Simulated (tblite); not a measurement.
# Run report: C7H8AlClF (charge +1), frequency calculation

C7H8AlClF, charge +1, SMILES [F][Al]([Cl])[c]1c[c+]1C1CCC1, computed with GFN2-xTB harmonic vibrations, gas phase (tblite 0.8.0).

It belongs to a series of runs on one base structure; here: H on C replaced by cBu.

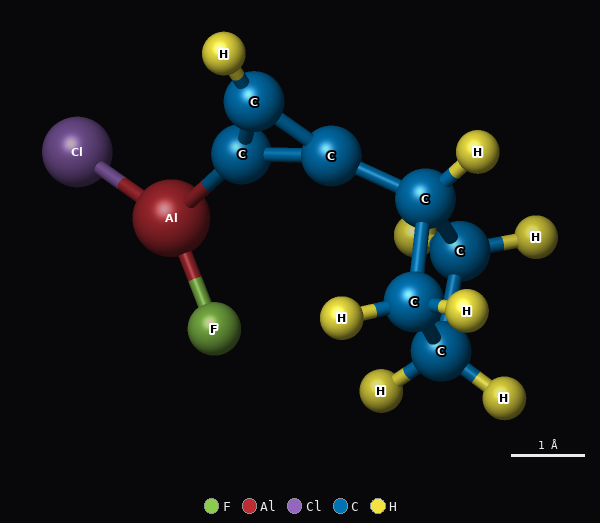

The structure (ball-and-stick view, seen at an oblique angle). Sticks mark near contacts.

**Input**
```
{"job": {"kind": "ir", "xc": "GFN2-xTB", "basis": "xTB"}, "charge": 1, "multiplicity": 1}
F      1.255191     1.730025    -2.067360
Al     2.532772     0.729250    -1.854927
Cl     4.253250     0.407866    -2.800759
C      1.933807    -0.224265    -0.166912
C      1.988042    -0.709318     1.120359
C      0.767608    -0.708686     0.479001
C     -0.644604    -0.858177     0.403830
C     -1.300494     0.534076     0.758573
C     -1.778584     0.676125    -0.688042
C     -1.240031    -0.725602    -1.012147
H      2.573846    -0.919969     1.986863
H     -1.010902    -1.675841     1.024537
H     -2.091864     0.410473     1.491774
H     -0.608845     1.298537     1.103581
H     -2.853140     0.785798    -0.798711
H     -1.282928     1.473000    -1.234849
H     -0.491670    -0.753260    -1.806457
H     -2.010213    -1.463714    -1.214772
```

The first line tells a small driver script what to run in tblite; the rest is the geometry in Å.

Hardware: 1 CPU thread, shared host.

Command:
```bash
OMP_NUM_THREADS=1 python <driver script> task.json out
```

**Output**
```
mode    cm-1     km/mol
  1      14.5      0.56
  2      24.5      0.37
  3      48.7      0.27
  4      68.0      0.19
  5      79.9      0.20
  6     127.3      6.35
  7     157.0     14.13
  8     172.8     18.56
  9     276.0     23.45
 10     298.8     25.41
 11     361.1     15.10
 12     450.9      3.78
 13     512.8      1.97
 14     596.9    106.63
 15     705.9      9.46
 16     757.4      4.89
 17     792.4     13.01
 18     806.5      5.25
 19     825.1      5.91
 20     857.1    103.46
 21     898.6     28.38
 22     943.8     62.48
 23     993.1     28.18
 24    1025.2     65.09
 25    1050.1      9.03
 26    1054.8      3.09
 27    1085.8      2.08
 28    1126.1     33.29
 29    1155.5     15.40
 30    1175.5      4.88
 31    1180.8      1.97
 32    1226.1     14.12
 33    1240.5      4.62
 34    1258.7      4.91
 35    1262.1      2.39
 36    1386.3    140.44
 37    1443.0      7.81
 38    1445.5      1.22
 39    1472.3      4.52
 40    1812.2    229.72
 41    2965.3     26.67
 42    2982.6      2.55
 43    3024.9      7.99
 44    3039.6      1.67
 45    3046.5      2.62
 46    3054.1      5.23
 47    3056.9      9.93
 48    3194.6     55.71
```

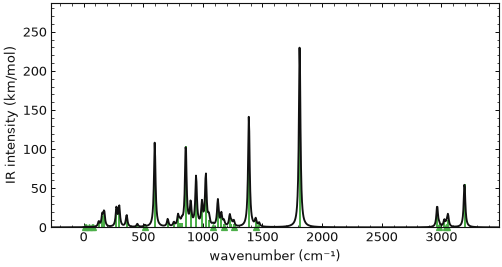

Harmonic infrared spectrum, unscaled: sticks (degenerate modes added up, dark ones marked on the axis) with a Lorentzian envelope of 16 cm⁻¹ full width, scaled to the tallest stick. 48 modes from 14 to 3195 cm⁻¹, none imaginary. The strongest line is at 1812 cm⁻¹ (230 km/mol).

**Key numbers**

```json
{"quantity": "outcome", "value": "converged"}
{"quantity": "total energy", "value": "−789.8554 eV"}
{"quantity": "zero-point energy", "value": "80.8190 kcal/mol"}
{"quantity": "wall time", "value": "2.9 s"}
{"quantity": "peak memory", "value": "0.18 GiB"}
```

Hardware used: one thread of AMD EPYC. The machine was shared with other jobs.
